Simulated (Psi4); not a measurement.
**C2H6O2 (ethylene glycol): levels of theory compared**

Wanted: a comparison of 3 runs (BLYP/6-31G*, M06-L/6-31G*, revPBE/6-31G*) of C2H6O2 (ethylene glycol). 

The calculation is run with Psi4 1.11.

1 further run of the same task is left out (it didn't finish).

## 1. The system as given

C2H6O2 has 10 atoms, charge 0, and is taken as a singlet. SMILES: `OCCO`. The C2–H7 distance was set to 1.432 Å, away from the relaxed value.

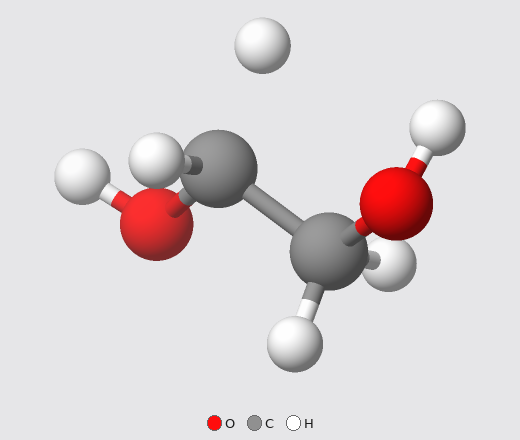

The structure, seen from a chosen angle (oxygen red, carbon grey, hydrogen white).

## 2. A single-point energy at BLYP/6-31G(d) (spherical functions) (run 1)

Contents of input.in:

```
memory 1600 mb

molecule {
  0 1
  O
  C 1 R2
  C 2 R3 1 A3
  O 3 R4 2 A4 1 D4
  H 1 R5 2 A5 3 D5
  H 2 R6 1 A6 5 D6
  H 2 R7 6 A7 1 D7
  H 3 R8 4 A8 2 D8
  H 3 R9 8 A9 4 D9
  H 4 R10 3 A10 9 D10

  R2 = 1.41056
  R3 = 1.514098
  A3 = 107.62417
  R4 = 1.409914
  A4 = 111.78173
  D4 = -179.70203
  R5 = 0.959002
  A5 = 108.86231
  D5 = 175.41062
  R6 = 1.097721
  A6 = 111.99871
  D6 = 55.65729
  R7 = 1.4319
  A7 = 107.7162
  D7 = 122.57574
  R8 = 1.097618
  A8 = 112.04905
  D8 = 123.14057
  R9 = 1.091834
  A9 = 107.48727
  D9 = -116.83034
  R10 = 0.960239
  A10 = 108.5172
  D10 = 171.81446
  units angstrom
  symmetry c1
  no_reorient
  no_com
}

set {
  basis 6-31G*
  puream true
  e_convergence 1e-09
  d_convergence 1e-08
  scf_type pk
  dft_radial_points 99
  dft_spherical_points 590
}

E, wfn = energy("blyp", return_wfn=True)
oeprop(wfn, "WIBERG_LOWDIN_INDICES", "LOWDIN_CHARGES", "QUADRUPOLE")
print_variables()
```

Run with:

```sh
$ psi4 -i input.in -o input.out -n 1
```

input.out:

```text
[...]
  Running in c1 symmetry.
[...]
  Nuclear repulsion =  129.480732797300647
[...]
  Multiplicity = 1
[...]
  Nalpha       = 17
  Nbeta        = 17
[...]
    Number of basis functions: 68
[...]
   @RKS iter   1:  -229.72343795684620   -1.20432e-01   1.36507e-02 DIIS/ADIIS
[...]
   @RKS iter  12:  -230.11866653506425   -4.23483e-12   6.15832e-09 DIIS
[...]
    Orbital Energies [Eh]
    ---------------------
    Doubly Occupied:
       1A    -18.797032     2A    -18.781965     3A     -9.983871
       4A     -9.955547     5A     -0.933833     6A     -0.918735
       7A     -0.653847     8A     -0.540828     9A     -0.467970
      10A     -0.432730    11A     -0.391971    12A     -0.369875
      13A     -0.327486    14A     -0.289681    15A     -0.267576
      16A     -0.214241    17A     -0.209947
[...]
  @RKS Final Energy:  -230.11866653506425
   => Energetics <=
    Nuclear Repulsion Energy =            129.4807327973006466
    One-Electron Energy =                -570.4387352937874311
    Two-Electron Energy =                 241.0153209126469847
    DFT Exchange-Correlation Energy =     -30.1759849512244749
    Empirical Dispersion Energy =           0.0000000000000000
    VV10 Nonlocal Energy =                  0.0000000000000000
    Total Energy =                       -230.1186665350642500
[...]
 Multipole Moments:
 ------------------------------------------------------------------------------------
     Multipole            Electronic (a.u.)      Nuclear  (a.u.)        Total (a.u.)
 ------------------------------------------------------------------------------------
 L = 1.  Multiply by 2.5417464519 to convert [e a0] to [Debye]
 Dipole X            :         -0.6051956            0.8473349            0.2421393
 Dipole Y            :         -0.5901238            1.2152144            0.6250906
 Dipole Z            :         -0.2866814            0.1300613           -0.1566201
 Magnitude           :                                                    0.6884036
 L = 2.  Multiply by 1.3450342976 to convert [e a0^2] to [Debye ang]
 Quadrupole XX       :        -33.4718024           15.6112130          -17.8605894
 Quadrupole XY       :         -1.2418167            0.1761348           -1.0656819
[...]
```

Run time: 13 s. Hardware: 1 thread of Intel Xeon Platinum 8488C (Sapphire Rapids), shared host; peak memory 1.3 GiB.

## 3. Energy and forces at M06-L/6-31G(d) (spherical functions) (run 2)

Contents of run.py:

```python
import psi4

psi4.set_memory(1600000000)
psi4.set_num_threads(1)
psi4.set_output_file('c2h6o2.out', False)

molecule = psi4.geometry("""
O
C 1 1.41056
C 2 1.514098 1 107.62417
O 3 1.409914 2 111.78173 1 -179.70203
H 1 0.959002 2 108.86231 3 175.41062
H 2 1.097721 1 111.99871 5 55.65729
H 2 1.4319 6 107.7162 1 122.57574
H 3 1.097618 4 112.04905 2 123.14057
H 3 1.091834 8 107.48727 4 -116.83034
H 4 0.960239 3 108.5172 9 171.81446
symmetry c1
""")

psi4.set_options({
    'reference': 'rks',
    'puream': True,
    'e_convergence': 1e-09,
    'd_convergence': 1e-08,
    'scf_type': 'pk',
    'dft_radial_points': 99,
    'dft_spherical_points': 590,
})

E = psi4.gradient('m06-l/6-31G*')
print('gradient / Eh bohr^-1')
print(E.np.round(6))
for k, v in sorted(psi4.core.scalar_variables().items()):
    print(f'{k:45s} {v:18.10f}')
```

Run with:

```sh
$ python run.py
```

c2h6o2.out, cut to the lines that bear on the results:

```text
[...]
  Running in c1 symmetry.
[...]
  Nuclear repulsion =  129.480732797300647
[...]
  Multiplicity = 1
[...]
  Nalpha       = 17
  Nbeta        = 17
[...]
    Number of basis functions: 68
[...]
   @RKS iter   1:  -229.87982260334968   -3.26020e-01   1.17320e-02 DIIS/ADIIS
[...]
   @RKS iter  12:  -230.16473864986912   -4.00746e-12   6.74798e-09 DIIS
[...]
  @RKS Final Energy:  -230.16473864986912
   => Energetics <=
    Nuclear Repulsion Energy =            129.4807327973006466
    One-Electron Energy =                -570.3537905011970679
    Two-Electron Energy =                 240.9344407463580637
    DFT Exchange-Correlation Energy =     -30.2261216923307856
    Empirical Dispersion Energy =           0.0000000000000000
    VV10 Nonlocal Energy =                  0.0000000000000000
    Total Energy =                       -230.1647386498691219
[...]
 Multipole Moments:
 ------------------------------------------------------------------------------------
     Multipole            Electronic (a.u.)      Nuclear  (a.u.)        Total (a.u.)
 ------------------------------------------------------------------------------------
 L = 1.  Multiply by 2.5417464519 to convert [e a0] to [Debye]
 Dipole X            :         -0.5721882            0.8473349            0.2751467
 Dipole Y            :         -0.5509952            1.2152144            0.6642192
 Dipole Z            :         -0.2751604            0.1300613           -0.1450991
 Magnitude           :                                                    0.7334484
[...]
  -Total Gradient:
     Atom            X                  Y                   Z
    ------   -----------------  -----------------  -----------------
       1       -0.002750806040     0.007250187904    -0.013361960115
       2       -0.053994674970    -0.026786002461    -0.007311508140
       3       -0.009911627448    -0.006395568333    -0.005828485757
       4        0.009558414388     0.003880752591     0.000963797122
       5        0.001023877593    -0.006829643499     0.000436235214
       6       -0.003691127228    -0.006475883040    -0.003686565530
       7        0.064785105753     0.035981119174     0.025069286122
       8       -0.001423565137     0.002152704875     0.002544374509
       9        0.002491758395     0.000293874666     0.000667555994
      10       -0.006073415269    -0.003061285385     0.000520402040
[...]
```

Standard output:

```text
gradient / Eh bohr^-1
[[-0.002751  0.00725  -0.013362]
 [-0.053995 -0.026786 -0.007312]
 [-0.009912 -0.006396 -0.005828]
 [ 0.009558  0.003881  0.000964]
 [ 0.001024 -0.00683   0.000436]
 [-0.003691 -0.006476 -0.003687]
 [ 0.064785  0.035981  0.025069]
 [-0.001424  0.002153  0.002544]
 [ 0.002492  0.000294  0.000668]
 [-0.006073 -0.003061  0.00052 ]]
CURRENT ENERGY                                   -230.1647386499
CURRENT REFERENCE ENERGY                         -230.1647386499
DD SOLVATION ENERGY                                 0.0000000000
DFT FUNCTIONAL TOTAL ENERGY                      -230.1647386499
DFT TOTAL ENERGY                                 -230.1647386499
DFT VV10 ENERGY                                     0.0000000000
DFT XC ENERGY                                     -30.2261216923
GRID ELECTRONS ALPHA                               16.9999993299
GRID ELECTRONS BETA                                16.9999993299
GRID ELECTRONS TOTAL                               33.9999986598
NUCLEAR REPULSION ENERGY                          129.4807327973
ONE-ELECTRON ENERGY                              -570.3537905012
PCM POLARIZATION ENERGY                             0.0000000000
PE ENERGY                                           0.0000000000
SCF ITERATION ENERGY                             -230.1647386499
SCF ITERATIONS                                     12.0000000000
SCF TOTAL ENERGY                                 -230.1647386499
TWO-ELECTRON ENERGY                               240.9344407464
XC GRID RADIAL POINTS                              99.0000000000
XC GRID SPHERICAL POINTS                          590.0000000000
XC GRID TOTAL POINTS                           549515.0000000000
```

Run time: 35 s. Hardware: 1 thread of Intel Xeon Platinum 8488C (Sapphire Rapids), shared host; peak memory 1.1 GiB.

## 4. Energy and gradient at revPBE/6-31G(d) (spherical functions) (run 3)

Contents of c2h6o2.xyz:

```xyz
10
C2H6O2
O     -1.843291     0.047061     0.077916
C     -0.492091     0.449061     0.029616
C      0.314009    -0.556339     0.824516
O      1.686109    -0.232339     0.839416
H     -2.379991     0.710561    -0.359584
H     -0.344291     1.447061     0.462216
H     -0.009800     0.482600    -1.318200
H      0.132709    -1.563339     0.427216
H     -0.020191    -0.548639     1.863916
H      2.038409    -0.356539    -0.045184
```

Contents of run.py:

```python
import numpy as np
from ase.calculators.psi4 import Psi4
from ase.io import read

atoms = read('c2h6o2.xyz')
calc = Psi4(atoms=atoms, method='revpbe', basis='6-31G*', memory='1600MB', num_threads=1, charge=0, multiplicity=1, label='calc', reference='rks')
calc.psi4.set_options({'puream': True, 'e_convergence': 1e-09, 'd_convergence': 1e-08, 'scf_type': 'pk', 'dft_radial_points': 99, 'dft_spherical_points': 590})
atoms.calc = calc

forces = atoms.get_forces()
print(f'energy: {atoms.get_potential_energy():.6f} eV')
print('forces / eV A^-1')
print(np.round(forces, 5))
```

Run with:

```sh
$ python run.py
```

calc.dat, cut to the lines that bear on the results:

```text
[...]
  Running in c1 symmetry.
[...]
  Nuclear repulsion =  129.480753384762920
[...]
  Multiplicity = 1
[...]
  Nalpha       = 17
  Nbeta        = 17
[...]
    Number of basis functions: 68
[...]
   @RKS iter   1:  -229.78970514774056   -1.72969e-01   1.25455e-02 ADIIS/DIIS
[...]
   @RKS iter  12:  -230.12496424851238   -2.52953e-12   5.13173e-09 DIIS
[...]
  @RKS Final Energy:  -230.12496424851238
   => Energetics <=
    Nuclear Repulsion Energy =            129.4807533847629202
    One-Electron Energy =                -570.3514950710723497
    Two-Electron Energy =                 240.9115643353949849
    DFT Exchange-Correlation Energy =     -30.1657868975979362
    Empirical Dispersion Energy =           0.0000000000000000
    VV10 Nonlocal Energy =                  0.0000000000000000
    Total Energy =                       -230.1249642485123843
[...]
 Multipole Moments:
 ------------------------------------------------------------------------------------
     Multipole            Electronic (a.u.)      Nuclear  (a.u.)        Total (a.u.)
 ------------------------------------------------------------------------------------
 L = 1.  Multiply by 2.5417464519 to convert [e a0] to [Debye]
 Dipole X            :         -0.2006803           -0.0716353           -0.2723156
 Dipole Y            :         -0.2162074            0.5304393            0.3142319
 Dipole Z            :          0.8363772           -1.3874940           -0.5511168
 Magnitude           :                                                    0.6903819
[...]
  -Total Gradient:
     Atom            X                  Y                   Z
    ------   -----------------  -----------------  -----------------
       1       -0.007389300631     0.014141389122    -0.005734840864
       2       -0.008095238416    -0.000046575158     0.060609820034
       3       -0.003772397939     0.004397014749     0.009531507900
       4       -0.008706502987    -0.005697903761    -0.020979323272
       5        0.008509191697    -0.013459689835     0.007889512843
       6       -0.003518770961    -0.008325797910     0.005222427426
       7        0.020786390193    -0.000083817437    -0.067745487993
       8        0.002873310323     0.007966190494     0.001895075724
       9        0.002798631707    -0.001172235340    -0.007578831216
      10       -0.003490310387     0.002274481680     0.016891256954
[...]
```

Standard output:

```text
energy: -6262.019236 eV
forces / eV A^-1
[[ 3.79970e-01 -7.27180e-01  2.94900e-01]
 [ 4.16270e-01  2.39000e-03 -3.11668e+00]
 [ 1.93980e-01 -2.26100e-01 -4.90130e-01]
 [ 4.47710e-01  2.93000e-01  1.07880e+00]
 [-4.37560e-01  6.92130e-01 -4.05700e-01]
 [ 1.80940e-01  4.28130e-01 -2.68550e-01]
 [-1.06888e+00  4.31000e-03  3.48361e+00]
 [-1.47750e-01 -4.09640e-01 -9.74500e-02]
 [-1.43910e-01  6.02800e-02  3.89720e-01]
 [ 1.79480e-01 -1.16960e-01 -8.68580e-01]]
```

It took 21 s on 1 thread of Intel Xeon Platinum 8488C (Sapphire Rapids), shared host; peak memory 1.3 GiB.

## 5. The series

| run | level | task | energy (Eh) | dipole moment (D) | HOMO energy (eV) | LUMO energy (eV) | wall time |
| --- | --- | --- | --- | --- | --- | --- | --- |
| 1 | BLYP/6-31G* (spherical functions) | energy | -230.118667 | 1.75 | -5.71 | 0.62 | 13 s |
| 2 | M06-L/6-31G* (spherical functions) | gradient | -230.164739 | 1.86 | -6.32 | 0.85 | 35 s |
| 3 | revPBE/6-31G* (spherical functions) | gradient | -230.124964 | 1.75 | -5.81 | 0.64 | 21 s |

## 6. Summary of results

```
                       quantity          value
            run 3: total energy  -230.12496 Eh
           run 3: dipole moment         1.75 D
             run 3: HOMO energy       -5.81 eV
             run 3: LUMO energy        0.64 eV
           run 3: HOMO–LUMO gap        6.45 eV
run 3: largest force on an atom     3.644 eV/Å
```

The dipole moment (its size) runs from 1.75 D (BLYP/6-31G*) to 1.86 D (M06-L/6-31G*). The HOMO–LUMO gap runs from 6.33 eV (BLYP/6-31G*) to 7.17 eV (M06-L/6-31G*). Totals of different functionals can't be ranked against each other. All runs together took 69 s, the longest 35 s.
